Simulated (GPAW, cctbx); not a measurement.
# How the cutoff changes the density of SnPt₃

SnPt₃, cubic, space group Pm3̄m (No. 221), a = 4.056 Å. Three structure factors of the conventional cell, by PBE in GPAW, with cutoffs from 250 eV to 750 eV on a 6 × 6 × 6 mesh. The cell and the atoms were relaxed with PBE first.

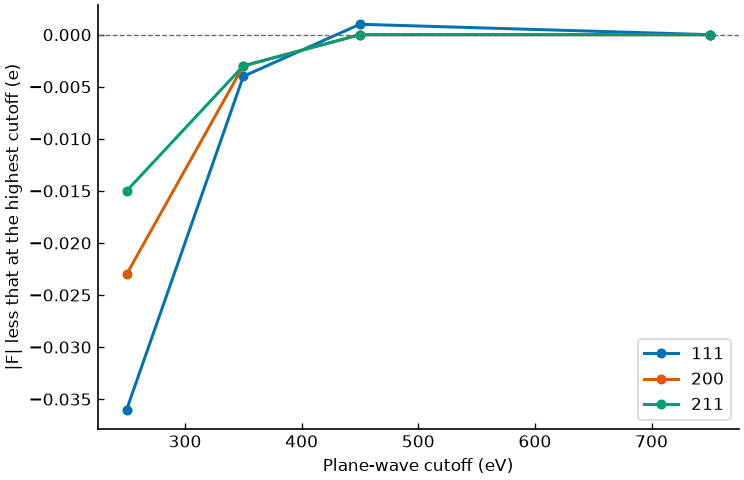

At 250 eV the worst of the three is off by 0.036 e from the last run. From 350 eV on, all three stay within 0.005 e of it. Bonding changes these structure factors by 0.48, 0.47 and 0.14 e.

Values given without a source come from calculations.

Run times and hardware (SnPt3), on shared hosts:

| program | run | level | atoms | k-mesh | cutoff | hardware | runs | wall time |
| --- | --- | --- | --- | --- | --- | --- | --- | --- |
| GPAW | SCF and density | PBE | 4 | 6×6×6 | 450 eV | 4 MPI ranks of Arm Neoverse N1 | 1 | 17 s |
| cctbx | structure factors | – | – | – | – | 1 thread of Arm Neoverse N1 | 4 | 0.4 to 0.48 s each |
| GPAW | SCF and density | PBE | 4 | 6×6×6 | 250 eV | 4 MPI ranks of Arm Neoverse N1 | 1 | 11 s |
| GPAW | SCF and density | PBE | 4 | 6×6×6 | 350 eV | 4 MPI ranks of Arm Neoverse N1 | 1 | 16 s |
| GPAW | SCF and density | PBE | 4 | 6×6×6 | 750 eV | 4 MPI ranks of Arm Neoverse N1 | 1 | 35 s |

Each time is that of one step. Some steps read the files of earlier runs, which need not all be listed here.
